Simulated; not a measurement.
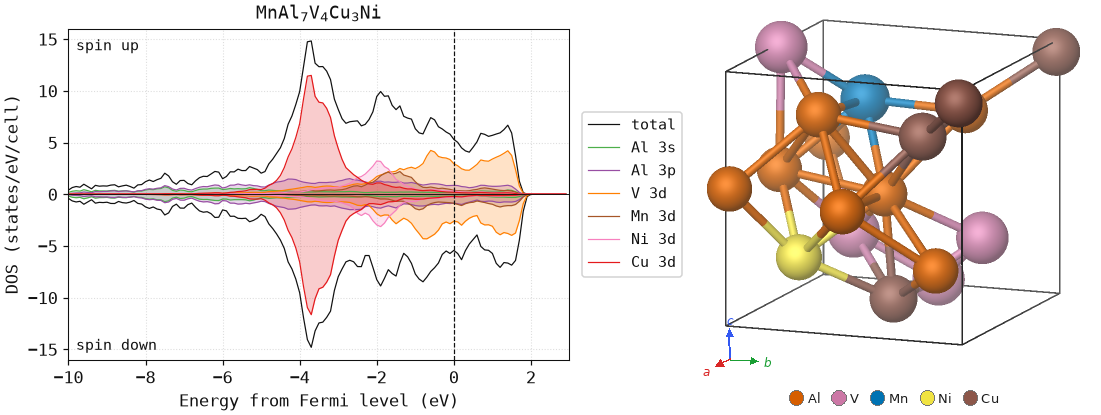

Density of states, beside the structure. Energies are counted from the Fermi level. The partial curves are projected on Löwdin-orthogonalised atomic shells. Spin-down states are drawn negative.

Calculation on MnAl₇V₄Cu₃Ni, space group P1, 16 atoms in the cell; a = 5.86 Å, b = 6.09 Å, c = 6.14 Å, α = 91.09°, β = 89.93°, γ = 91.01°.

DFT PBE, scalar-relativistic, plane waves, PAW, spin-polarised, 4×4×5 k mesh, 420 eV cutoff, Gaussian smearing of 0.1 eV.

Question: What is the density of states at the Fermi level?

Answer: It is a metal. The density of states at the Fermi level is about 11 per eV and cell (mean within 0.25 eV), or 0.69 per atom.

Question: Is the cell magnetic? Give the net moment.

Answer: The two spin channels differ: the cell has a net moment of 1.3 μB, with spin up in the majority. Local moments are larger (3.3 μB in all) and partly cancel.

The structure was built from a prototype or by substitution, so it need not be a known phase. The atoms aren't at rest in this cell (largest force 0.4 eV/Å), so the relaxed material can differ. The k mesh is coarse for this system.

Time and hardware: the PBE single point behind this (16 atoms in its input) took 6.5 min (wall time) on 4 threads of Intel Xeon at 2.5 GHz (Skylake/Cascade Lake), with a peak memory of 1.6 GiB. Command: `dft run input.yaml --threads 4 --pin off --max-ram 9216MiB --backend cpu --events-out ev --progress --plain --runs-dir out`. The host was shared, and the program was a development build.
